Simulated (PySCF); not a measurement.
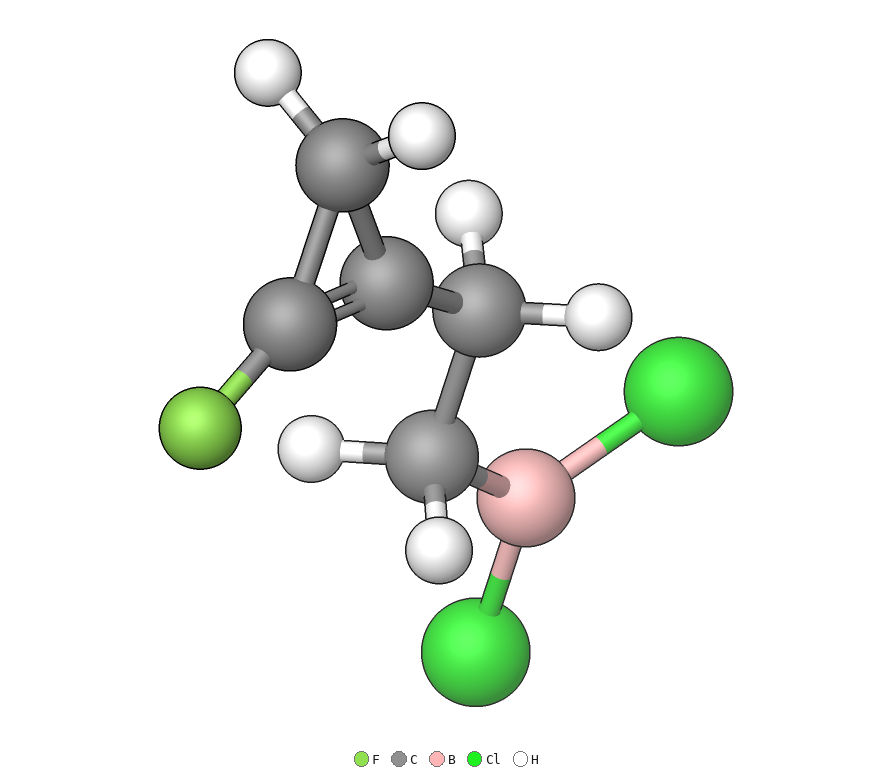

The computed structure is the end point of a GFN2-xTB optimisation. No frequency run is at hand to confirm it as a minimum. Properties computed with CAM-B3LYP/def2-SVPD, gas phase (PySCF 2.14.0). Excitations: vertical, linear response.

> Estimate the LUMO energy (Kohn–Sham orbital).

−0.27 eV.

> Estimate the lowest vertical singlet excitation.

5.98 eV.

> What is the dipole moment?

1.05 D.

> Estimate the HOMO energy (Kohn–Sham orbital).

−8.40 eV.

The geometry is semi-empirical. Around B such bond lengths and angles can be off by a tenth of an ångström or more and by several degrees, and values that hang on the shape move with them.

Time and hardware: the TDDFT CAM-B3LYP/def2-SVPD run behind this (15 atoms in its input) took 2.4 min on one thread of Arm Neoverse N1, with a peak memory of 1.2 GiB. The host was shared with other jobs, which can slow a run.
